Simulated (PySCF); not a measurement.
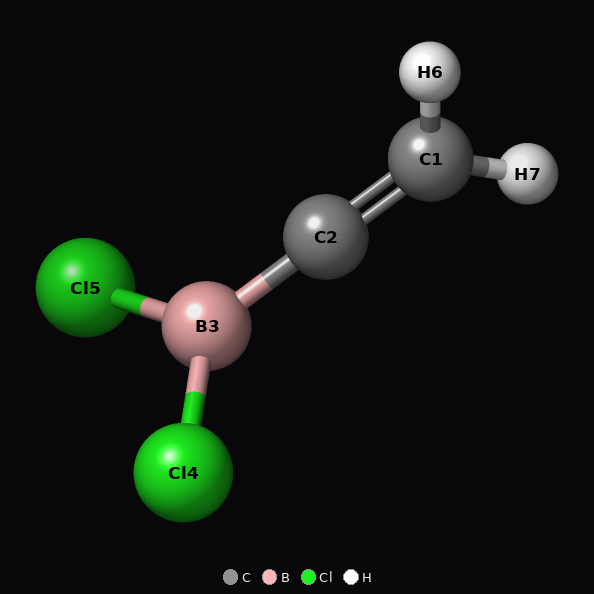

The species is neutral and a spin doublet. Computed geometry: GFN2-xTB optimisation. No frequency run is at hand to confirm it as a minimum. Level of theory: UKS B3LYP, pcH-1 on B C Cl H, non-relativistic (PySCF 2.14.0).

Give the isotropic hyperfine couplings (Fermi-contact term alone) of C1, C2, B3, Cl4, Cl5, H6, H7.

```tsv
atom	isotope	a_iso (MHz)
C1	13C	−50.0
C2	13C	39.8
B3	11B	−22.0
Cl4	35Cl	3.5
Cl5	35Cl	3.5
H6	1H	157.2
H7	1H	157.4
```

The geometry is semi-empirical. Around B such bond lengths and angles can be off by a tenth of an ångström or more and by several degrees, and values that hang on the shape move with them.

Cost: the PySCF run behind this (7 atoms in its input) took 23 s (wall time) on one thread (processor not recorded).
